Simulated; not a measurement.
System: Al3GaN4, space group Cm (No. 8), 16 atoms in the cell.

Space group Cm (No. 8). a = 11.535 Å, b = 3.152 Å, c = 5.455 Å, α = 90.00°, β = 118.22°, γ = 90.00°
```
atom  site  symmetry       x       y       z
  Al    2a         m  0.2505  0.0000  0.5828
  Al    2a         m  0.2531  0.5000  0.0869
  Al    2a         m  0.0019  0.5000  0.1681
  Ga    2a         m  0.0028  0.0000  0.6699
   N    2a         m  0.4382  0.0000  0.7781
   N    2a         m  0.4415  0.5000  0.2678
   N    2a         m  0.1968  0.0000  0.8641
   N    2a         m  0.1912  0.5000  0.3568
```

Computed with an electronic-structure code: DFT PBE, scalar-relativistic, plane waves, PAW, no spin polarisation, 5×5×4 k mesh.

Predict the main features of the density of states.

There is a gap; over the k points computed it is 3.34 eV. By projected weight, the top eV of the valence band is N 2p almost alone; the bottom eV of the conduction band is N 2s (40 %), Ga 4s (15 %), Al 3s (15 %) and N 2p (15 %). The upper group of valence states starts about 6.3 eV under the valence-band top (which lies at −1.7 eV on this axis), with a gap beneath it; it holds about 48 electrons a cell. The tallest peak in the window is at −2.8 eV; by projected weight it is N 2p (85 %).

The structure was built from a prototype or by substitution, so it need not be a known phase.

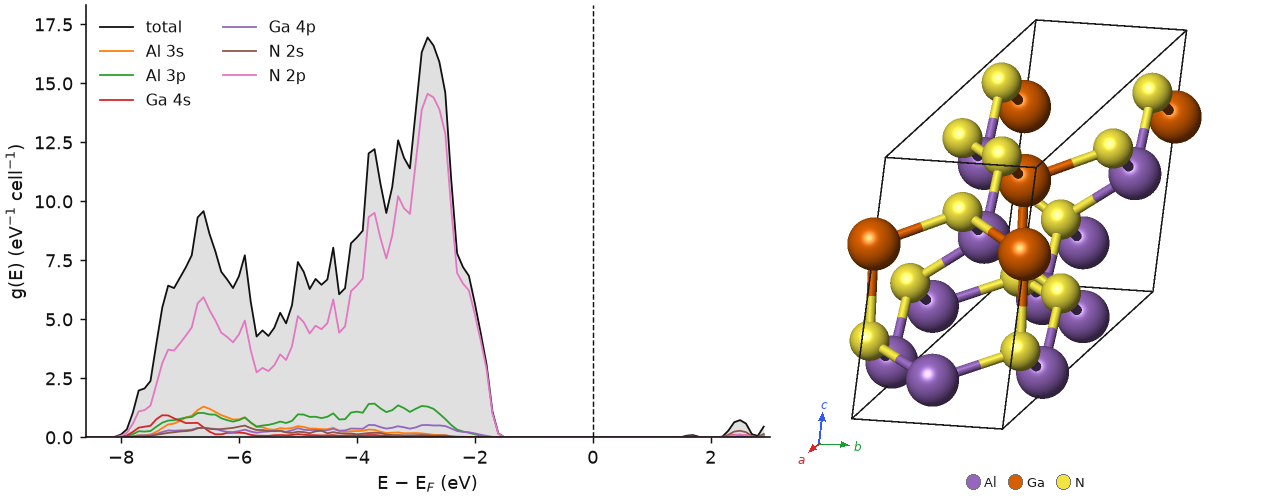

Density of states, beside the structure. Energies are counted from the Fermi level. The partial curves are projected on Löwdin-orthogonalised atomic shells.

The PBE single point behind this (16 atoms in its input) took 16 s on 4 threads of Arm Neoverse V1, with a peak memory of 0.67 GiB. The command was `dft run input.yaml --threads 4 --pin off --max-ram 9216MiB --backend cpu --events-out ev --progress --plain --runs-dir out`. The host was shared with other jobs. The program was a development build.
